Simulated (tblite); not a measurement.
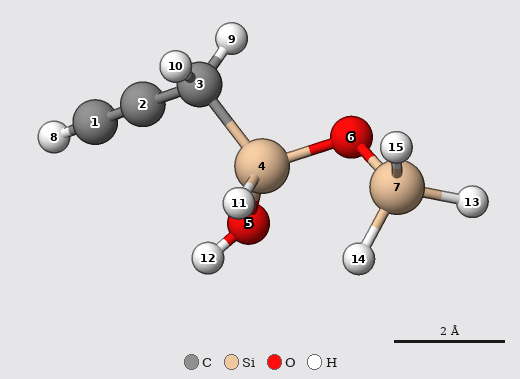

C3H8O2Si2, before the relaxation. A ball-and-stick model, seen from a free direction.

Method: GFN2-xTB geometry optimisation, gas phase in tblite 0.8.0.

```xyz
15

C     3.3847   -0.2328    1.0325
C     2.5022   -0.2280    0.1801
C     1.4341   -0.2422   -0.8212
Si   -0.2240   -0.1973    0.0816
O     0.0945    0.3649    1.6917
O    -1.2759    0.8961   -0.7085
Si   -2.8569    0.2022   -0.7187
H     4.1558   -0.2304    1.7653
H     1.5401    0.6829   -1.4258
H     1.5075   -1.1112   -1.4849
H    -0.7264   -1.5703    0.1244
H     0.3358   -0.3573    2.3125
H    -3.8353    1.2942   -0.5275
H    -2.9660   -0.7308    0.4396
H    -3.0746   -0.5434   -1.9629
```

Question: Predict the outcome.

Answer: After 81 geometry steps the energy has fallen by 1.104 eV. O6 moves most after the best rigid fit: 1.26 Å. Largest moves by element: O 1.26 Å, H 0.97 Å, Si 0.53 Å, C 0.20 Å. Among the contacts that change: Si4–Si7 2.781 → 3.140 Å, Si4–O5 1.735 → 1.626 Å, O6–Si7 1.727 → 1.622 Å, Si4–O6 1.711 → 1.613 Å. Among the angles between lasting bonds that change: Si4–O6–Si7 108.0° → 152.2°, O6–Si7–H15 110.2° → 102.5°, Si4–O5–H12 113.2° → 120.2°. Among other motions, groups turn about Si4–O6 by about 85°, O6–Si7 by about 75°, Si4–O5 by about 45°.

Step by step:

| step | E − E(0), eV |
| --- | --- |
| 0 | 0.0000 |
| 1 | -0.1655 |
| 2 | -0.4577 |
| 3 | -0.5309 |
| 4 | -0.6040 |
| 5 | -0.6312 |
| 6 | -0.6652 |
| 7 | -0.7053 |
| 8 | -0.7444 |
| 9 | -0.7693 |
| 10 | -0.7932 |
| 14 | -0.8865 |
| 17 | -0.9446 |
| 21 | -0.9830 |
| 25 | -1.0340 |
| 29 | -1.0728 |
| 32 | -1.0824 |
| 36 | -1.0890 |
| 40 | -1.0916 |
| 44 | -1.0938 |
| 47 | -1.0954 |
| 51 | -1.0969 |
| 55 | -1.0986 |
| 59 | -1.1007 |
| 62 | -1.1019 |
| 66 | -1.1027 |
| 70 | -1.1032 |
| 74 | -1.1037 |
| 77 | -1.1040 |
| 81 | -1.1041 |

Final geometry:

```xyz
15

C     3.5041   -0.2073    0.8871
C     2.5641   -0.1535    0.1471
C     1.3903   -0.0966   -0.6865
Si   -0.1498   -0.6831    0.2771
O    -0.3007    0.1338    1.6745
O    -1.4534   -0.3511   -0.6124
Si   -2.9664    0.2073   -0.7878
H     4.3537   -0.2520    1.5002
H     1.2509    0.9315   -1.0306
H     1.5552   -0.7140   -1.5702
H    -0.1508   -2.1233    0.5093
H     0.4587    0.2703    2.2344
H    -2.9433    1.6598   -0.6237
H    -3.8214   -0.4281    0.2123
H    -3.2959   -0.1970   -2.1527
```

After the run, drawn alike:

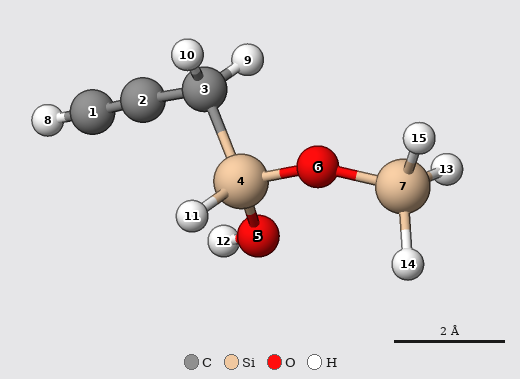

The GFN2-xTB geometry optimisation behind this (15 atoms in its input) needed 0.96 s of wall time on one thread of Arm Neoverse N1, with a peak memory of 0.18 GiB. The host was shared with other jobs, which can slow a run.
